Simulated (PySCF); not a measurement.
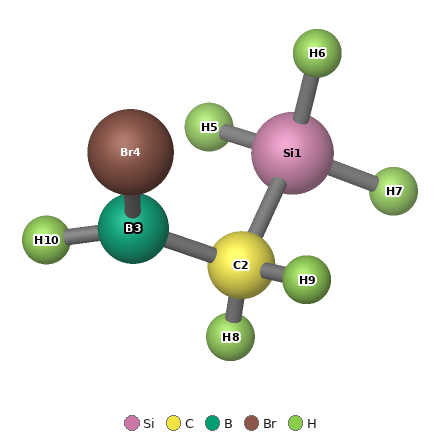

CH₆BBrSi, SMILES [SiH3]CBBr. Vertical core-electron binding energies by ΔSCF (SCAN, pcX-2 on the ionised atom, pcseg-1 elsewhere, spin-free X2C; PySCF 2.14.0, at a PBE0-D3(BJ)/def2-SVP geometry (no frequency check)), gas phase, against the vacuum level. One atom of each kind was ionised; within a panel, areas follow the number of like atoms and 2j + 1 (2p levels are split by first-order spin-orbit coupling, an approximation), each panel is scaled alone, Gaussians of 0.4 eV full width. Only the regions named are shown.

**Predict the Si 2p and B 1s photoelectron lines.**

```tsv
level	atoms	binding energy (eV)
Si 2p1/2	Si1	107.7
Si 2p3/2	Si1	107.0
B 1s	B3	196.9
```

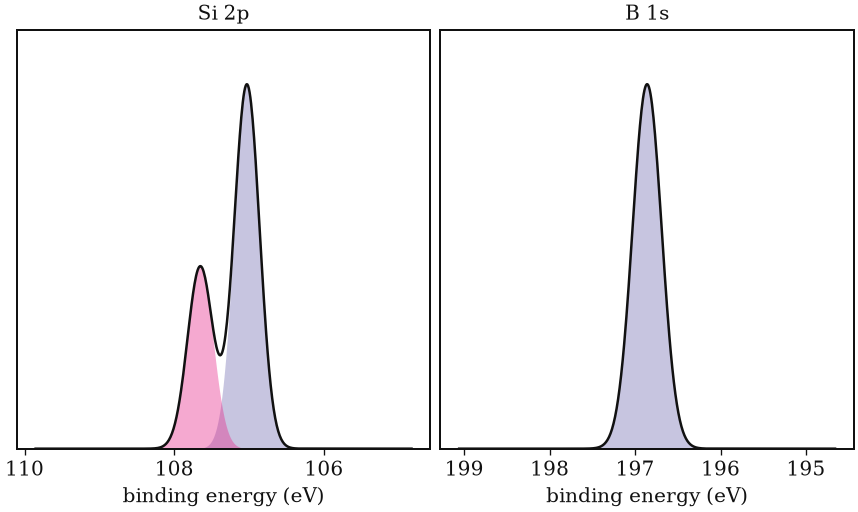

Note: one conformer of a flexible molecule.

Cost: the PySCF run behind this (10 atoms in its input) needed 34 s of wall time on one thread of Arm Neoverse N1, with a peak memory of 0.45 GiB. The host was shared with other jobs, which can slow a run.
